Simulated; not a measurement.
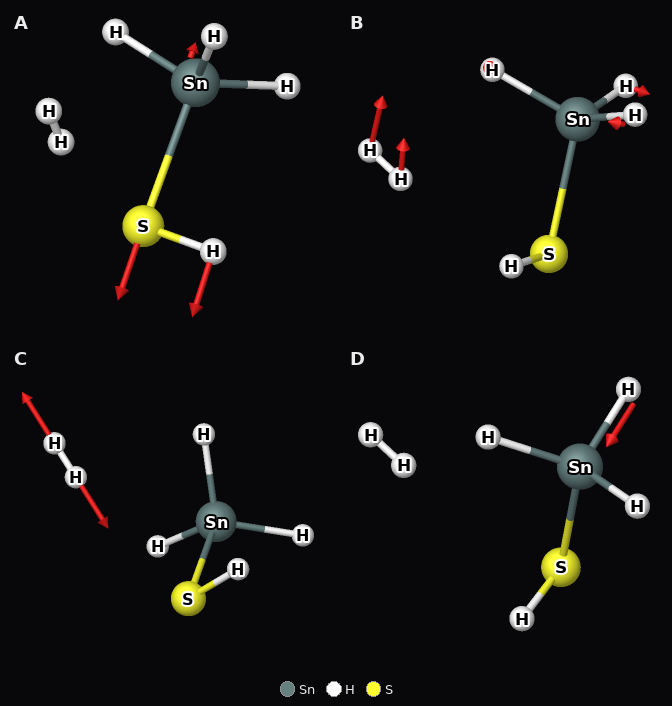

4 normal modes of one molecule or complex, as arrows. Harmonic vibrations computed with RKS PBE0-D4/def2-TZVP, core potentials on Sn at a stationary point of the same level.

Match the panels to the wavenumbers 65 cm⁻¹, 355 cm⁻¹, 1974 cm⁻¹, 4376 cm⁻¹.

A: 355 cm⁻¹, Sn–S stretching
B: 65 cm⁻¹
C: 4376 cm⁻¹, H–H stretching
D: 1974 cm⁻¹, Sn–H stretching

Run time: the PBE0-D4/def2-TZVP vibrational analysis behind this (8 atoms in its input) took 44 s on 2 threads of Intel Xeon 6975P-C. The host was shared, so the time is rough. The program was a development build.
